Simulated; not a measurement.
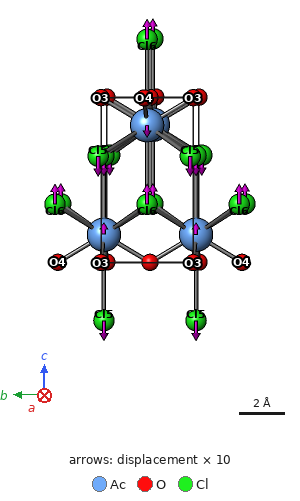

A relaxation of solid AcClO (built on the PbFCl type) (coarse preliminary run). The starting structure is drawn; purple arrows show the displacements (the part carried along by the change of the cell is left out), magnified 10 times.

Style: ball-and-stick. Shown: the cell of the calculation, from a free direction.

Case: volume 21.781 Å^3/atom.

The calculation used an electronic-structure code, DFT PBEsol, scalar-relativistic, plane waves, PAW. (plane-wave cutoff 600 eV; k-point mesh 4 × 4 × 4; occupations gaussian; smearing width 0.05 eV; no spin polarisation; cell relaxed at fixed volume; force threshold 0.04 eV/Å; at most 40 steps)

Q: Atoms of which element are displaced furthest, and by how much?

A: Chlorine: up to 0.095 Å, against 0.058 Å for actinium.

Q: Describe the change and its energy.

A: Over 3 accepted moves (5 points after the start) the energy falls by 11.5 meV per atom. Largest force component: 0.71 eV/Å at the start, 0.036 eV/Å at the end. The pressure goes from −0.19 to −3.01 GPa. The line search rejected the trial step at point 1 of the run. The SCF was repeated once at an unchanged geometry on a basis and grid sized afresh for the cell, which shifted the energy by less than 0.05 meV per atom at most. The largest moves relative to the cell, 0.095 Å, are those of Cl atoms. Largest moves by element: Cl 0.095 Å, Ac 0.058 Å. O stays in place. The drawn cell changes at constant volume: a = b 4.182 → 4.256 Å (+1.8 %), c 7.473 → 7.214 Å (−3.5 %). Near-neighbour distances that change, for instance: Ac–Cl 3.582 → 3.306 Å, Ac–Cl 3.268 → 3.311 Å, Ac–O 2.436 → 2.475 Å, Ac–Cl 3.891 → 3.908 Å. The space group stays P4/nmm (No. 129).

A run of the PBEsol fixed-volume relaxation behind this (6 atoms in its input) took 23 s of wall time on 4 threads of Arm Neoverse V1, with a peak memory of 0.84 GiB. The command was `dft run input.yaml --threads 4 --pin off --max-ram 8192MiB --backend cpu --events-out ev --progress --plain --runs-dir out`. The host was shared with other jobs. The program was a development build.
